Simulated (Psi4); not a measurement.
## Run report: P$_{2}$H$_{4}$, energy and gradient calculation

The run: energy and gradient calculation of P$_{2}$H$_{4}$. Method and program: TPSSh/aug-cc-pVDZ, RKS (Psi4 1.11).

A bond length was changed on purpose from its optimised value.

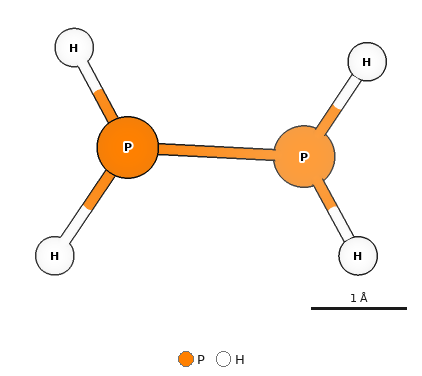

Fig. 1: The structure as given in the input (ball-and-stick view, seen on its broad side).

## Input file (input.dat)
```
memory 1600 mb

molecule {
  0 1
  P
  P 1 2.227162
  H 1 1.422006 2 93.57565
  H 1 1.6353 3 91.97228 2 -93.7511
  H 2 1.421958 1 93.61866 3 179.63744
  H 2 1.421962 5 91.97716 1 93.70862
  symmetry c1
  no_reorient
  no_com
}

set {
  basis aug-cc-pVDZ
  puream true
  e_convergence 1e-09
  d_convergence 1e-08
  scf_type pk
  dft_radial_points 99
  dft_spherical_points 590
}

result, w = gradient('tpssh', return_wfn=True)
oeprop(w, 'MULLIKEN_CHARGES', 'MAYER_INDICES', 'QUADRUPOLE', title='TPSSH')
```

Launch command:
```bash
psi4 -i input.dat -o output.dat -n 1
```

## Output
```
Psi4 1.11 release

gradient() will perform analytic gradient computation.

   => Loading Basis Set <=

    Name: AUG-CC-PVDZ
    Role: ORBITAL
    Keyword: BASIS

         ---------------------------------------------------------
                                   SCF
                              RKS Reference
                        1 Threads,   1525 MiB Core
         ---------------------------------------------------------

  ==> Geometry <==

    Molecular point group: c1
    Full point group: C1

    Geometry (in Angstrom), charge = 0, multiplicity = 1:

       Center              X                  Y                   Z               Mass
    ------------   -----------------  -----------------  -----------------  -----------------
         P           -0.003117400348    -0.000015883230    -1.113374792785    30.973761998420
         P           -0.003117400348    -0.000015883230     1.113787207215    30.973761998420
         H           -0.003117400348     1.419221931100    -1.202060137750     1.007825032230
         H            1.627712558043    -0.062855095836    -1.216578330396     1.007825032230
         H           -0.012097359827    -1.419110408231     1.203534871278     1.007825032230
         H           -1.420881965100     0.063719860248     1.202428751531     1.007825032230

  Running in c1 symmetry.

  Rotational constants: A =      1.99272  B =      0.19426  C =      0.19227 [cm^-1]
  Rotational constants: A =  59740.16378  B =   5823.88925  C =   5764.06881 [MHz]
  Nuclear repulsion =   87.728828163318340

  Charge       = 0
  Multiplicity = 1
  Electrons    = 34
  Nalpha       = 17
  Nbeta        = 17

  ==> Algorithm <==

  SCF Algorithm Type is PK.
  DIIS enabled.
  MOM disabled.
  Fractional occupation disabled.
  Guess Type is SAD.
  Energy threshold   = 1.00e-09
  Density threshold  = 1.00e-08
  Integral threshold = 1.00e-12

  ==> Primary Basis <==

  Basis Set: AUG-CC-PVDZ
    Blend: AUG-CC-PVDZ
    Number of shells: 42
    Number of basis functions: 90
    Number of Cartesian functions: 94
    Spherical Harmonics?: true
    Max angular momentum: 2

  ==> DFT Potential <==

   => LibXC <=

    Version 7.1.2

   => Composite Functional: TPSSH <=

    TPSSh Hyb-GGA Exchange-Correlation Functional

    Deriv               =              1
    GGA                 =           TRUE
    Meta                =           TRUE

    Exchange Hybrid     =           TRUE
    MP2 Hybrid          =          FALSE

   => Exchange Functionals <=

    0.9000   Tao, Perdew, Staroverov & Scuseria

   => Exact (HF) Exchange <=

    0.1000               HF

   => Correlation Functionals <=

    1.0000   Tao, Perdew, Staroverov & Scuseria

   => LibXC Density Thresholds  <==

    XC_HYB_MGGA_XC_TPSSH:  1.00E-15

   => Molecular Quadrature <=

    Radial Scheme          =       TREUTLER
    Pruning Scheme         =           NONE
    Nuclear Scheme         =       TREUTLER

    Blocking Scheme        =         OCTREE
    BS radius alpha        =              1
    Pruning alpha          =              1
    Radial Points          =             99
    Spherical Points       =            590
    Total Points           =         338899
    Total Blocks           =           2515
    Max Points             =            256
    Max Functions          =             90
    Weights Tolerance      =       1.00E-15

  ==> Integral Setup <==

  Using in-core PK algorithm.
   Calculation information:
      Number of atoms:                   6
      Number of AO shells:              42
      Number of primitives:            134
      Number of atomic orbitals:        94
      Number of basis functions:        90

      Integral cutoff                 1.00e-12
      Number of threads:                 1

  Performing in-core PK
  Using 16773120 doubles for integral storage.
  We computed 408079 shell quartets total.
  Whereas there are 408156 unique shell quartets.

  ==> DiskJK: Disk-Based J/K Matrices <==

    J tasked:                  Yes
    K tasked:                  Yes
    wK tasked:                  No
    Memory [MiB]:              500
    Schwarz Cutoff:          1E-12

  Cached 25.0% of DFT collocation blocks in 0.532 [GiB].

  Minimum eigenvalue in the overlap matrix is 3.6965397005E-04.
  Reciprocal condition number of the overlap matrix is 4.5126163242E-05.
    Using symmetric orthogonalization.

  ==> Pre-Iterations <==

  SCF Guess: Superposition of Atomic Densities via on-the-fly atomic UHF (no occupation information).

   -------------------------
    Irrep   Nso     Nmo
   -------------------------
     A         90      90
   -------------------------
    Total      90      90
   -------------------------

  ==> Iterations <==

                        Total Energy        Delta E     RMS |[F,P]|

   @RKS iter SAD:  -684.76921721644817   -6.84769e+02   0.00000e+00
   @RKS iter   1:  -685.06294164879648   -2.93724e-01   3.35622e-03 DIIS/ADIIS
   @RKS iter   2:  -685.07024813843930   -7.30649e-03   3.11098e-03 DIIS/ADIIS
   @RKS iter   3:  -685.12847940349968   -5.82313e-02   4.44925e-04 DIIS/ADIIS
   @RKS iter   4:  -685.12983436458399   -1.35496e-03   7.61448e-05 DIIS
   @RKS iter   5:  -685.12986071951332   -2.63549e-05   4.37161e-05 DIIS
   @RKS iter   6:  -685.12987356295469   -1.28434e-05   6.34772e-06 DIIS
   @RKS iter   7:  -685.12987380822369   -2.45269e-07   2.06232e-06 DIIS
   @RKS iter   8:  -685.12987383582197   -2.75983e-08   5.80312e-07 DIIS
   @RKS iter   9:  -685.12987383828295   -2.46098e-09   9.24770e-08 DIIS
   @RKS iter  10:  -685.12987383833990   -5.69571e-11   1.75764e-08 DIIS
   @RKS iter  11:  -685.12987383834229   -2.38742e-12   4.69901e-09 DIIS
  Energy and wave function converged.

  ==> Post-Iterations <==

   Electrons on quadrature grid:
      Ntotal   =   34.0000003211 ; deviation = 3.211e-07

    Orbital Energies [Eh]
    ---------------------

    Doubly Occupied:

       1A    -76.972007     2A    -76.960215     3A     -6.509039
       4A     -6.500606     5A     -4.659402     6A     -4.658918
       7A     -4.655030     8A     -4.650679     9A     -4.650499
      10A     -4.646291    11A     -0.665532    12A     -0.563938
      13A     -0.396141    14A     -0.348191    15A     -0.328790
      16A     -0.317850    17A     -0.235666

    Virtual:

      18A     -0.031762    19A     -0.026617    20A     -0.010796
      21A      0.003836    22A      0.015928    23A      0.030279
      24A      0.038851    25A      0.045576    26A      0.057554
      27A      0.071557    28A      0.088076    29A      0.096238
      30A      0.102226    31A      0.103174    32A      0.112377
      33A      0.117049    34A      0.145321    35A      0.148626
      36A      0.183194    37A      0.202496    38A      0.220639
      39A      0.275373    40A      0.283671    41A      0.291534
      42A      0.325116    43A      0.332508    44A      0.332912
      45A      0.339273    46A      0.349265    47A      0.353587
      48A      0.377035    49A      0.391727    50A      0.407027
      51A      0.408829    52A      0.422921    53A      0.444736
      54A      0.456219    55A      0.491995    56A      0.528153
      57A      0.621460    58A      0.630017    59A      0.638128
      60A      0.667666    61A      0.691857    62A      0.718064
      63A      0.747805    64A      0.763780    65A      0.773198
      66A      0.779086    67A      0.788751    68A      0.820427
      69A      0.832894    70A      0.905509    71A      0.935229
      72A      0.970896    73A      1.018000    74A      1.051691
      75A      1.056662    76A      1.088419    77A      1.302298
      78A      1.375811    79A      1.569108    80A      1.611138
      81A      1.637215    82A      1.719396    83A      1.733026
      84A      1.742692    85A      1.791292    86A      1.831124
      87A      1.929247    88A      2.047376    89A      2.074337
      90A      2.076884

    Final Occupation by Irrep:
              A
    DOCC [    17 ]
    NA   [    17 ]
    NB   [    17 ]

  @RKS Final Energy:  -685.12987383834229

   => Energetics <=

    Nuclear Repulsion Energy =             87.7288281633183402
    One-Electron Energy =               -1120.8045202761220480
    Two-Electron Energy =                 391.2187488293897104
    DFT Exchange-Correlation Energy =     -43.2729305549284220
    Empirical Dispersion Energy =           0.0000000000000000
    VV10 Nonlocal Energy =                  0.0000000000000000
    Total Energy =                       -685.1298738383422915

Computation Completed

Properties will be evaluated at   0.000000,   0.000000,   0.000000 [a0]

Properties computed using the SCF density matrix

 Multipole Moments:

 ------------------------------------------------------------------------------------
     Multipole            Electronic (a.u.)      Nuclear  (a.u.)        Total (a.u.)
 ------------------------------------------------------------------------------------

 L = 1.  Multiply by 2.5417464519 to convert [e a0] to [Debye]
 Dipole X            :         -0.2813406            0.1853705           -0.0959702
 Dipole Y            :          0.0097465            0.0009445            0.0106909
 Dipole Z            :          0.0365427           -0.0122617            0.0242810
 Magnitude           :                                                    0.0995698

 ------------------------------------------------------------------------------------

	total time  =         47 seconds =       0.78 minutes

         ------------------------------------------------------------
                                   SCF GRAD
         ------------------------------------------------------------

  ==> Geometry <==

    Molecular point group: c1
    Full point group: C1

    Geometry (in Angstrom), charge = 0, multiplicity = 1:

       Center              X                  Y                   Z               Mass
    ------------   -----------------  -----------------  -----------------  -----------------
         P           -0.003117400348    -0.000015883230    -1.113374792785    30.973761998420
         P           -0.003117400348    -0.000015883230     1.113787207215    30.973761998420
         H           -0.003117400348     1.419221931100    -1.202060137750     1.007825032230
         H            1.627712558043    -0.062855095836    -1.216578330396     1.007825032230
         H           -0.012097359827    -1.419110408231     1.203534871278     1.007825032230
         H           -1.420881965100     0.063719860248     1.202428751531     1.007825032230

  Nuclear repulsion =   87.728828163318340

  ==> Basis Set <==

  Basis Set: AUG-CC-PVDZ
    Blend: AUG-CC-PVDZ
    Number of shells: 42
    Number of basis functions: 90
    Number of Cartesian functions: 94
    Spherical Harmonics?: true
    Max angular momentum: 2

  ==> DirectJKGrad: Integral-Direct SCF Gradients <==

    Gradient:                    1
    J tasked:                  Yes
    K tasked:                  Yes
    wK tasked:                  No
    Integrals threads:           1
    Schwarz Cutoff:          1E-12

  ==> DFT Potential <==

   => LibXC <=

    Version 7.1.2

   => Composite Functional: TPSSH <=

    TPSSh Hyb-GGA Exchange-Correlation Functional

    Deriv               =              1
    GGA                 =           TRUE
    Meta                =           TRUE

    Exchange Hybrid     =           TRUE
    MP2 Hybrid          =          FALSE

   => Exchange Functionals <=

    0.9000   Tao, Perdew, Staroverov & Scuseria

   => Exact (HF) Exchange <=

    0.1000               HF

   => Correlation Functionals <=

    1.0000   Tao, Perdew, Staroverov & Scuseria

   => LibXC Density Thresholds  <==

    XC_HYB_MGGA_XC_TPSSH:  1.00E-15

   => Molecular Quadrature <=

    Radial Scheme          =       TREUTLER
    Pruning Scheme         =           NONE
    Nuclear Scheme         =       TREUTLER

    Blocking Scheme        =         OCTREE
    BS radius alpha        =              1
    Pruning alpha          =              1
    Radial Points          =             99
    Spherical Points       =            590
    Total Points           =         338899
    Total Blocks           =           2515
    Max Points             =            256
    Max Functions          =             90
    Weights Tolerance      =       1.00E-15

  -Total Gradient:
     Atom            X                  Y                   Z
    ------   -----------------  -----------------  -----------------
       1       -0.048901577935     0.007147167886     0.011579237848
       2       -0.004661692824    -0.003510855942    -0.008068154224
       3       -0.000708378868    -0.004784088463     0.000420516812
       4        0.049756787374    -0.002579186534    -0.003233487530
       5       -0.000484186432     0.004517609474    -0.000508825139
       6        0.004998311597    -0.000790304551    -0.000189428740

	total time  =         19 seconds =       0.32 minutes

Properties will be evaluated at   0.000000,   0.000000,   0.000000 [a0]

Properties computed using the TPSSH density matrix

 Multipole Moments:

 ------------------------------------------------------------------------------------
     Multipole            Electronic (a.u.)      Nuclear  (a.u.)        Total (a.u.)
 ------------------------------------------------------------------------------------

 L = 1.  Multiply by 2.5417464519 to convert [e a0] to [Debye]
 Dipole X            :         -0.2813406            0.1853705           -0.0959702
 Dipole Y            :          0.0097465            0.0009445            0.0106909
 Dipole Z            :          0.0365427           -0.0122617            0.0242810
 Magnitude           :                                                    0.0995698

 L = 2.  Multiply by 1.3450342976 to convert [e a0^2] to [Debye ang]
 Quadrupole XX       :        -38.1591952           16.6725923          -21.4866029
 Quadrupole XY       :         -0.2681069           -0.6431621           -0.9112690
 Quadrupole XZ       :         11.9464727          -13.2114426           -1.2649699
 Quadrupole YY       :        -35.7633507           14.4130899          -21.3502608
 Quadrupole YZ       :         10.1142580          -11.6447151           -1.5304571
 Quadrupole ZZ       :       -176.8557793          153.6315767          -23.2242027
 Traceless XX        :         45.4335799          -44.8998273            0.5337526
 Traceless YY        :         47.8294244          -47.1593297            0.6700946
 Traceless ZZ        :        -93.2630043           92.0591571           -1.2038472

 ------------------------------------------------------------------------------------
  Mulliken Charges: (a.u.)
   Center  Symbol    Alpha    Beta     Spin     Total
       1     P     7.83205  7.83205  0.00000 -0.66410
       2     P     7.89593  7.89593  0.00000 -0.79186
       3     H     0.28618  0.28618  0.00000  0.42764
       4     H     0.38696  0.38696  0.00000  0.22609
       5     H     0.29976  0.29976  0.00000  0.40048
       6     H     0.29913  0.29913  0.00000  0.40175

   Total alpha = 17.00000, Total beta = 17.00000, Total charge = -0.00000

  Mayer Bond Indices:

  Irrep: 1 Size: 6 x 6

                 1                   2                   3                   4                   5

    1     0.00000000000000     1.25011112791351     0.67555708128877     0.89112527119409    -0.04202745430978
    2     1.25011112791351     0.00000000000000    -0.04350102548250    -0.02500120720190     0.74046351706982
    3     0.67555708128877    -0.04350102548250     0.00000000000000    -0.00218178922641     0.01512176136662
    4     0.89112527119409    -0.02500120720190    -0.00218178922641     0.00000000000000     0.00236782393208
    5    -0.04202745430978     0.74046351706982     0.01512176136662     0.00236782393208     0.00000000000000
    6    -0.04534459438652     0.73273453051742     0.00576102595708     0.01709979001756     0.02164586275087

                 6

    1    -0.04534459438652
    2     0.73273453051742
    3     0.00576102595708
    4     0.01709979001756
    5     0.02164586275087
    6     0.00000000000000

  Atomic Valences:

 #  #
 Irrep: 1
      1:    2.729421431700076
      2:    2.654806942816352
      3:    0.650757053903550
      4:    0.883409888715410
      5:    0.737571510809612
      6:    0.731896614856413

    Psi4 run time: 0:01:06.20
```

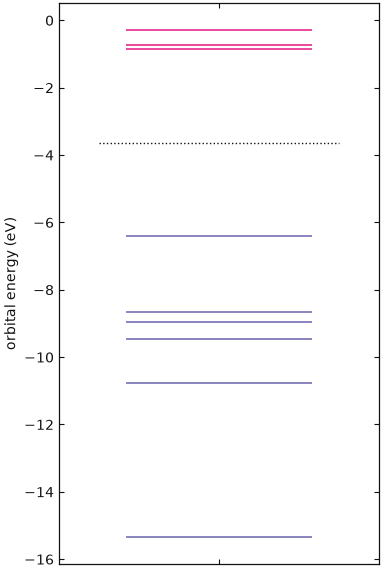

Fig. 2: Orbital energies near the frontier; the dotted line parts filled from empty levels, and levels within 0.02 eV of each other stand side by side. Highest filled −6.41 eV, lowest empty −0.86 eV, 5.55 eV apart.

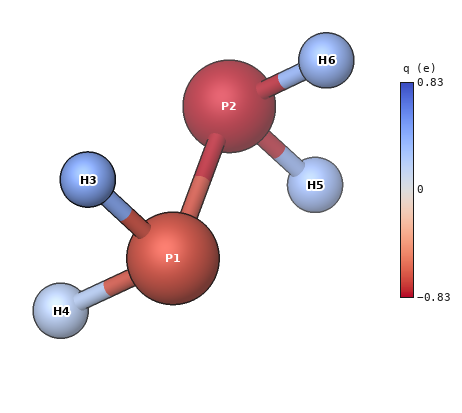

Fig. 3: Mulliken charges, as the colour of each atom (ball-and-stick view, seen at a tilt; atoms are numbered from 1 in the order of the input). By element: P −0.79 to −0.66 and H +0.23 to +0.43 e.

## Results in brief

| quantity | value |
| --- | --- |
| outcome | converged |
| total energy | −685.129874 hartree |
| basis functions | 90 |
| largest force | 2.610 eV/Å |
| HOMO | −6.41 eV |
| LUMO | −0.86 eV |
| dipole moment | 0.25 D |
| hardware | 1 thread of Intel Xeon @ 3.00GHz (Skylake/Cascade Lake), 12 GiB of memory available, shared host |
| wall time | 68 s |
| peak memory | 0.97 GiB |
